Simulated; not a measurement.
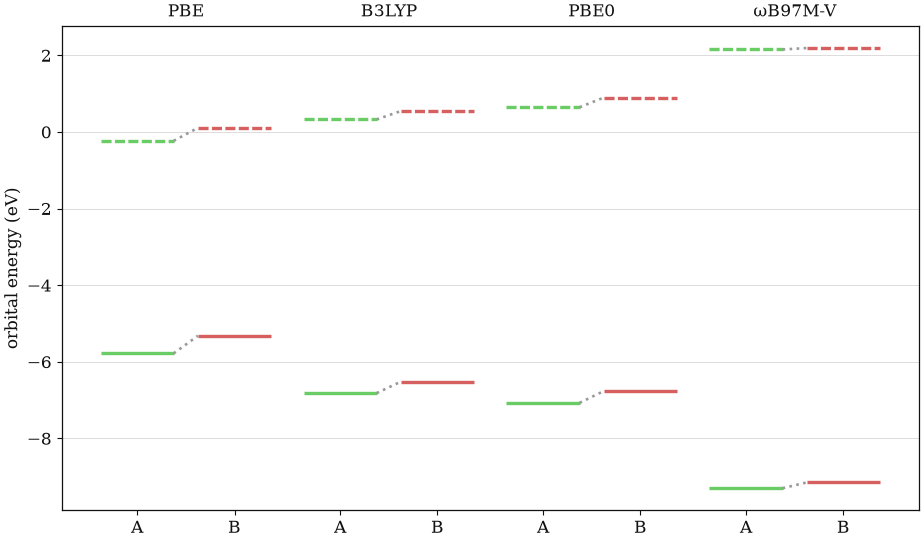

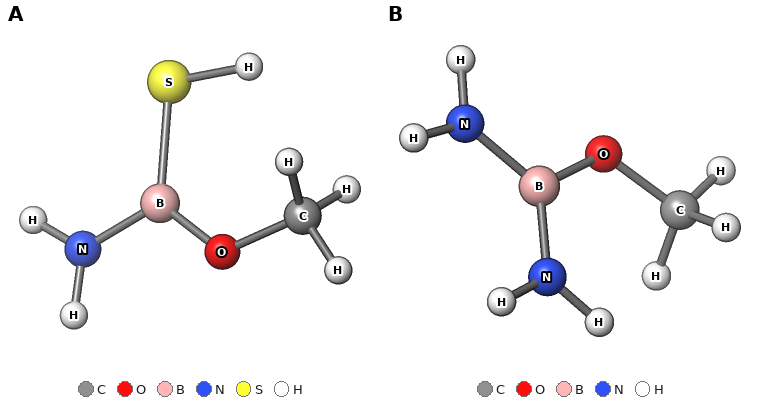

One change: A, CH₆BNOS (SMILES COB(N)S), becomes B, CH₇BN₂O (SMILES COB(N)N). SH on B is replaced by NH₂. HOMO (solid) and LUMO (dashed) computed in def2-TZVPP at PBE0-D4/def2-TZVP geometries, both minima by their frequencies, gas phase. Empty levels above zero depend strongly on the basis.

What does the change do to HOMO and LUMO?

Answer. PBE: the HOMO rises by 0.46 eV, the LUMO rises by 0.34 eV, and the separation goes from 5.55 to 5.43 eV. B3LYP: the HOMO rises by 0.30 eV, the LUMO rises by 0.22 eV, and the separation goes from 7.15 to 7.06 eV. PBE0: the HOMO rises by 0.31 eV, the LUMO rises by 0.25 eV, and the separation goes from 7.72 to 7.66 eV. ωB97M-V: the HOMO rises by 0.15 eV, the LUMO rises by 0.04 eV, and the separation goes from 11.45 to 11.34 eV.

Do the functionals agree on the effect?

Answer. They agree on the direction for both levels; the HOMO shift lies between 0.15 and 0.46 eV and the LUMO shift between 0.04 and 0.34 eV, while the separations themselves differ by up to 5.9 eV between functionals.

Known limits of this run: one conformer of each flexible molecule.
